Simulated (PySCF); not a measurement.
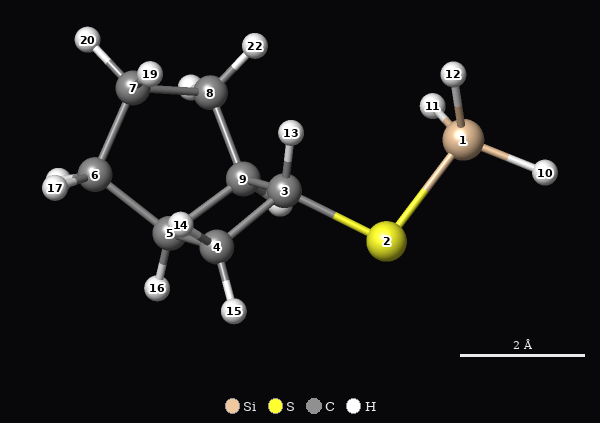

Figure 1. The input geometry (ball-and-stick view, seen at a tilt; atoms are numbered from 1 in the order of the input). Bond lengths as drawn: C–C 1.50 to 1.56 Å, C–H 1.06 to 1.13 Å, C–S 1.84 Å, H–Si 1.42 to 1.48 Å and S–Si 2.13 Å.

## Geometry relaxation of C7H14SSi

The run: geometry relaxation of C7H14SSi. Method and program: PBE0-D3(BJ)/def2-SVP geometry optimisation, gas phase (PySCF 2.14.0).

It belongs to a series of runs on one base structure; here: constitutional isomer.

## Log
```
step   0  E = -961.86782106  max force = 0.042034
step   1  E = -961.87743232  max force = 0.007075
step   2  E = -961.87778952  max force = 0.002094
step   3  E = -961.87784693  max force = 0.000507
step   4  E = -961.87786757  max force = 0.000622
step   5  E = -961.87787799  max force = 0.000434
optimisation converged
```

## Trajectory as extended XYZ (Å, eV, eV/Å), 6 frames, from step=0 to step=5
```
23
Properties=species:S:1:pos:R:3:forces:R:3 step=0 energy=-26173.75658
Si    3.4769    0.7573   -0.5243   -1.6253  -0.0086   0.4489
S     2.5123   -1.0664   -0.0019   -0.0830  -0.3736   0.1630
C     0.8198   -0.4543    0.3764    1.6219   0.5479   0.1950
C    -0.0851   -1.5301    0.8938   -1.8048  -0.2452   0.4840
C    -1.0715   -1.2545   -0.2892    0.0816   0.9905   1.2880
C    -2.3399   -0.4681    0.0702    0.8034   0.0683  -0.0602
C    -1.8637    0.9749    0.2334   -0.8150   0.4558  -0.6951
C    -0.7739    1.1415   -0.8400   -1.3775  -0.9939   0.0572
C    -0.0701   -0.2013   -0.8115    0.1702  -0.0319  -2.1615
H     4.8112    0.3952   -0.8525    1.3853  -0.2117  -0.3885
H     2.7275    1.3738   -1.6420    0.0686   0.2361  -0.3156
H     3.3829    1.6687    0.6373    0.1625   0.3122   0.1808
H     0.9254    0.4177    1.0358   -0.0131   0.0660   0.1589
H    -0.5480   -1.3379    1.8931    0.4080  -0.1166  -0.3792
H     0.3132   -2.5391    0.8805    0.3304  -0.3937   0.0514
H    -1.2731   -2.0983   -0.9007   -0.1879  -1.0920  -0.8434
H    -2.8147   -0.8457    0.9698   -0.3426  -0.2437   0.4139
H    -3.0566   -0.5373   -0.7463   -0.3160  -0.0298  -0.3433
H    -1.4462    1.1169    1.2273    0.1910   0.1539   0.4952
H    -2.7136    1.6944    0.1108    0.5530  -0.2622   0.1858
H    -1.2667    1.3011   -1.8203    0.2510   0.0093   0.1409
H    -0.1080    1.9477   -0.6364    0.7704   1.0841   0.1154
H     0.4095   -0.4327   -1.8053   -0.2321   0.0790   0.8081
23
Properties=species:S:1:pos:R:3:forces:R:3 step=1 energy=-26174.01811
Si    3.5662    0.7770   -0.7239    0.2933  -0.0465  -0.0266
S     2.6841   -1.0757   -0.1251    0.0138   0.0596  -0.0080
C     1.0180   -0.4585    0.2736   -0.2437  -0.1047  -0.0360
C     0.0577   -1.5542    0.7892    0.1875   0.0410  -0.1660
C    -0.9475   -1.2091   -0.3319    0.0078  -0.3638  -0.1771
C    -2.1830   -0.4083    0.0728   -0.1360  -0.0471   0.0340
C    -1.6788    1.0247    0.2503    0.0542   0.0090   0.1173
C    -0.6405    1.1784   -0.8629    0.2410   0.3252   0.0546
C     0.0611   -0.1726   -0.9147    0.0503  -0.0281   0.2069
H     4.9828    0.4573   -1.0851   -0.0749   0.0155   0.0187
H     2.8979    1.3923   -1.9090   -0.0864  -0.0099  -0.0086
H     3.5572    1.7719    0.3930   -0.0646   0.0000   0.0037
H     1.1052    0.3933    0.9656    0.0445   0.0279   0.0160
H    -0.2837   -1.4052    1.8198   -0.1151   0.0192   0.1402
H     0.4785   -2.5684    0.7125   -0.0268   0.0351  -0.0256
H    -1.1869   -2.0724   -0.9840    0.0083   0.2406   0.1695
H    -2.6745   -0.8097    0.9753    0.0147   0.0085  -0.0520
H    -2.9277   -0.4436   -0.7428    0.0565   0.0116   0.0421
H    -1.1972    1.1332    1.2411   -0.0067  -0.0016  -0.0916
H    -2.4763    1.7817    0.2138   -0.0228  -0.0115  -0.0355
H    -1.1399    1.3733   -1.8258   -0.0326   0.0064  -0.0114
H     0.0661    2.0171   -0.6848   -0.1794  -0.1933  -0.0817
H     0.5052   -0.4168   -1.8870    0.0172   0.0068  -0.0827
23
Properties=species:S:1:pos:R:3:forces:R:3 step=2 energy=-26174.02784
Si    3.5720    0.7710   -0.7379    0.0685   0.0032  -0.0264
S     2.6900   -1.0704   -0.1058   -0.0025  -0.0111   0.0178
C     1.0166   -0.4588    0.2855   -0.1077  -0.0059   0.0032
C     0.0570   -1.5576    0.7891    0.0666   0.0352   0.0068
C    -0.9424   -1.2094   -0.3346    0.0135  -0.0803  -0.0586
C    -2.1806   -0.4106    0.0702   -0.0069   0.0218   0.0132
C    -1.6769    1.0238    0.2561   -0.0085   0.0079   0.0432
C    -0.6337    1.1874   -0.8520    0.0370   0.0475   0.0034
C     0.0682   -0.1661   -0.9043    0.0361  -0.0151   0.0269
H     4.9906    0.4633   -1.0853   -0.0237  -0.0016   0.0088
H     2.8837    1.3445   -1.9354   -0.0192  -0.0013   0.0058
H     3.5276    1.7892    0.3573   -0.0202   0.0055  -0.0026
H     1.1031    0.3915    0.9811    0.0300  -0.0069   0.0046
H    -0.3022   -1.4160    1.8206   -0.0098  -0.0056  -0.0209
H     0.4771   -2.5703    0.7064   -0.0005   0.0026  -0.0036
H    -1.1817   -2.0609   -0.9891   -0.0172   0.0387   0.0216
H    -2.6773   -0.8179    0.9653    0.0005   0.0033  -0.0025
H    -2.9184   -0.4400   -0.7491    0.0081   0.0076  -0.0039
H    -1.1983    1.1320    1.2456    0.0019  -0.0027  -0.0095
H    -2.4781    1.7771    0.2152   -0.0081  -0.0071  -0.0119
H    -1.1337    1.3838   -1.8153   -0.0087  -0.0153  -0.0008
H     0.0648    2.0229   -0.6740   -0.0250  -0.0315  -0.0154
H     0.5166   -0.4028   -1.8794   -0.0042   0.0109   0.0008
23
Properties=species:S:1:pos:R:3:forces:R:3 step=3 energy=-26174.02940
Si    3.5623    0.7672   -0.7510   -0.0166   0.0063  -0.0167
S     2.6934   -1.0689   -0.0840    0.0146  -0.0164   0.0131
C     1.0163   -0.4600    0.2978   -0.0261   0.0190   0.0079
C     0.0575   -1.5622    0.7888   -0.0048   0.0094   0.0112
C    -0.9371   -1.2083   -0.3380    0.0079   0.0094   0.0028
C    -2.1760   -0.4083    0.0667    0.0174   0.0109   0.0069
C    -1.6730    1.0249    0.2620   -0.0026   0.0020   0.0001
C    -0.6255    1.1918   -0.8423   -0.0194  -0.0215  -0.0063
C     0.0770   -0.1620   -0.8957    0.0047   0.0090  -0.0086
H     4.9841    0.4691   -1.0849    0.0051  -0.0020   0.0008
H     2.8645    1.3033   -1.9609    0.0052   0.0025   0.0028
H     3.4922    1.8089    0.3208   -0.0005   0.0021  -0.0018
H     1.1024    0.3870    0.9977    0.0080  -0.0107   0.0042
H    -0.3114   -1.4279    1.8178    0.0034  -0.0066  -0.0110
H     0.4787   -2.5739    0.7018    0.0055  -0.0017  -0.0013
H    -1.1774   -2.0526   -0.9979   -0.0183  -0.0218  -0.0170
H    -2.6783   -0.8196    0.9565   -0.0035  -0.0036   0.0042
H    -2.9086   -0.4308   -0.7571   -0.0038  -0.0001  -0.0069
H    -1.1985    1.1305    1.2531    0.0031  -0.0011   0.0066
H    -2.4759    1.7764    0.2179    0.0024  -0.0016  -0.0025
H    -1.1234    1.3876   -1.8070   -0.0052  -0.0102   0.0035
H     0.0707    2.0260   -0.6624    0.0204   0.0226   0.0010
H     0.5299   -0.3925   -1.8702    0.0030   0.0040   0.0072
23
Properties=species:S:1:pos:R:3:forces:R:3 step=4 energy=-26174.02996
Si    3.5520    0.7646   -0.7638   -0.0320   0.0002  -0.0055
S     2.6967   -1.0667   -0.0648    0.0098  -0.0013   0.0047
C     1.0158   -0.4603    0.3091    0.0125   0.0132   0.0070
C     0.0566   -1.5659    0.7891   -0.0240  -0.0047   0.0038
C    -0.9331   -1.2070   -0.3408    0.0077   0.0210   0.0126
C    -2.1723   -0.4071    0.0639    0.0119   0.0055   0.0004
C    -1.6697    1.0251    0.2670   -0.0015   0.0008  -0.0094
C    -0.6194    1.1953   -0.8343   -0.0164  -0.0251  -0.0015
C     0.0839   -0.1579   -0.8884   -0.0082   0.0102  -0.0167
H     4.9776    0.4734   -1.0861    0.0094  -0.0004  -0.0018
H     2.8524    1.2713   -1.9852    0.0098   0.0015  -0.0016
H     3.4656    1.8261    0.2873    0.0057  -0.0001   0.0001
H     1.0998    0.3831    1.0135   -0.0028  -0.0067   0.0033
H    -0.3191   -1.4384    1.8162    0.0058  -0.0045  -0.0022
H     0.4797   -2.5765    0.6985    0.0050  -0.0004  -0.0015
H    -1.1738   -2.0473   -1.0058   -0.0073  -0.0191  -0.0124
H    -2.6787   -0.8224    0.9497   -0.0017  -0.0018   0.0023
H    -2.9013   -0.4247   -0.7632   -0.0050  -0.0013  -0.0011
H    -1.1981    1.1279    1.2598    0.0002  -0.0016   0.0056
H    -2.4729    1.7760    0.2215    0.0030   0.0028   0.0040
H    -1.1159    1.3907   -1.7996   -0.0024  -0.0044   0.0021
H     0.0759    2.0299   -0.6521    0.0145   0.0188   0.0015
H     0.5421   -0.3836   -1.8616    0.0060  -0.0025   0.0062
23
Properties=species:S:1:pos:R:3:forces:R:3 step=5 energy=-26174.03024
Si    3.5440    0.7638   -0.7750   -0.0169  -0.0031   0.0021
S     2.6993   -1.0630   -0.0511    0.0005   0.0093  -0.0014
C     1.0154   -0.4600    0.3176    0.0223  -0.0006   0.0030
C     0.0559   -1.5691    0.7890   -0.0172  -0.0061   0.0001
C    -0.9304   -1.2060   -0.3424    0.0032   0.0098   0.0066
C    -2.1698   -0.4065    0.0629    0.0018  -0.0003  -0.0026
C    -1.6675    1.0249    0.2713    0.0004  -0.0009  -0.0090
C    -0.6161    1.1973   -0.8284    0.0003  -0.0070   0.0029
C     0.0885   -0.1550   -0.8832   -0.0121   0.0073  -0.0086
H     4.9729    0.4768   -1.0877    0.0041   0.0005  -0.0017
H     2.8469    1.2492   -2.0062    0.0056  -0.0002  -0.0029
H     3.4480    1.8400    0.2602    0.0042  -0.0008   0.0004
H     1.0964    0.3802    1.0258   -0.0070  -0.0012   0.0012
H    -0.3236   -1.4476    1.8153    0.0041  -0.0026   0.0029
H     0.4813   -2.5785    0.6948    0.0021   0.0008  -0.0030
H    -1.1710   -2.0441   -1.0112   -0.0001  -0.0035  -0.0014
H    -2.6783   -0.8248    0.9462    0.0005  -0.0002   0.0008
H    -2.8975   -0.4209   -0.7657   -0.0021  -0.0022   0.0023
H    -1.1975    1.1250    1.2652   -0.0004  -0.0014   0.0017
H    -2.4705    1.7761    0.2263    0.0024   0.0026   0.0047
H    -1.1122    1.3924   -1.7940   -0.0009  -0.0005   0.0002
H     0.0787    2.0330   -0.6450    0.0010   0.0051  -0.0017
H     0.5511   -0.3777   -1.8548    0.0041  -0.0049   0.0033
```

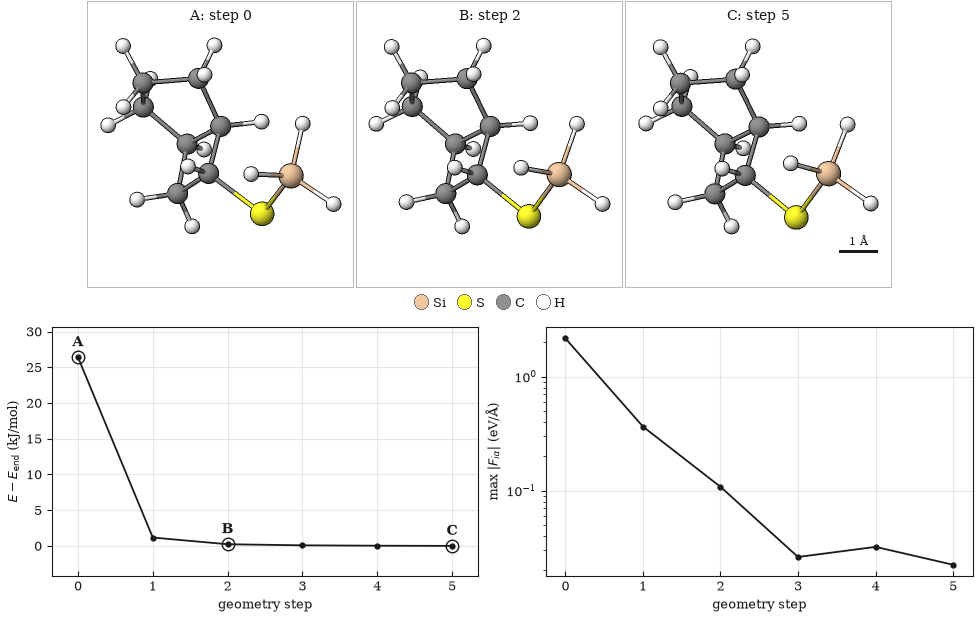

Figure 2. Frames of the relaxation (ball-and-stick view, seen at a tilt) above the curves, on which the letters mark them (steps are counted from 0).

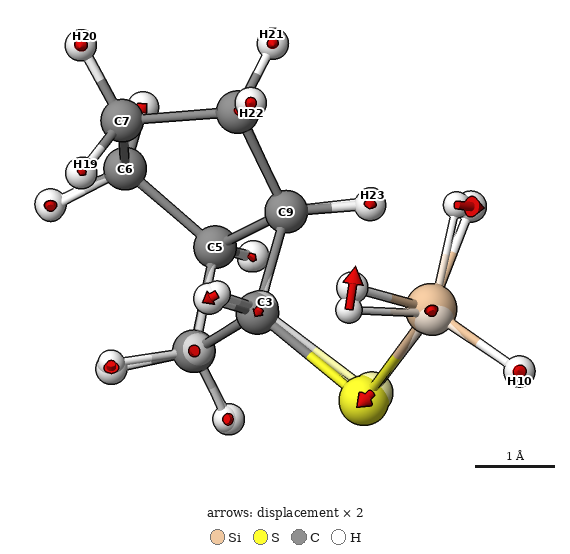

Figure 3. Start (faint) and end (solid) with the displacements as red arrows, magnified 2 times (ball-and-stick view, seen at a tilt). The two geometries are laid on each other by the best rigid fit. After 5 geometry steps the energy has fallen by 26.4 kJ/mol. The largest force component goes from 2.2 to 0.022 eV/Å. The largest move after the best rigid fit is that of H12, 0.29 Å. Largest moves by element: H 0.29 Å, S 0.16 Å, Si 0.09 Å, C 0.07 Å. Distances before and after: Si1–H10 1.421 → 1.491 Å, C3–C4 1.498 → 1.540 Å, C3–C9 1.506 → 1.547 Å, C5–H16 1.061 → 1.099 Å. Among the angles that change: H10–Si1–H11 114.0° → 109.7°, S2–Si1–H11 108.2° → 111.8°, C5–C4–H14 112.6° → 115.9°. (Atoms are counted from 1 in the order of the input.)

This output came from the following input.

## Input file
```
{"job": {"xc": "PBE0", "basis": "def2-SVP", "d3": "d3bj", "grid": 1, "shake": 0.01, "kind": "geom"}, "charge": 0, "multiplicity": 1}
Si     3.476900     0.757310    -0.524270
S      2.512270    -1.066420    -0.001910
C      0.819830    -0.454300     0.376400
C     -0.085130    -1.530080     0.893840
C     -1.071470    -1.254500    -0.289200
C     -2.339900    -0.468110     0.070170
C     -1.863660     0.974890     0.233390
C     -0.773880     1.141510    -0.839970
C     -0.070090    -0.201270    -0.811450
H      4.811170     0.395210    -0.852530
H      2.727490     1.373780    -1.641990
H      3.382860     1.668720     0.637330
H      0.925390     0.417720     1.035800
H     -0.547980    -1.337880     1.893080
H      0.313230    -2.539110     0.880540
H     -1.273100    -2.098250    -0.900690
H     -2.814690    -0.845740     0.969800
H     -3.056570    -0.537320    -0.746300
H     -1.446170     1.116900     1.227270
H     -2.713620     1.694400     0.110830
H     -1.266660     1.301070    -1.820320
H     -0.108010     1.947670    -0.636410
H      0.409460    -0.432670    -1.805300
```

The first line tells a small driver script what to run in PySCF; the rest is the geometry in Å.

Command:
```bash
OMP_NUM_THREADS=1 python <driver script> task.json out
```

## Summary

- outcome: converged
- total energy: −961.877878 hartree
- dipole moment: 1.80 D
- point group: C1
- hardware: 1 CPU thread, shared host
- wall time: 2.2 min
- peak memory: 1 GiB

Hardware used: one thread of Arm Neoverse V2. The machine was shared with other jobs.
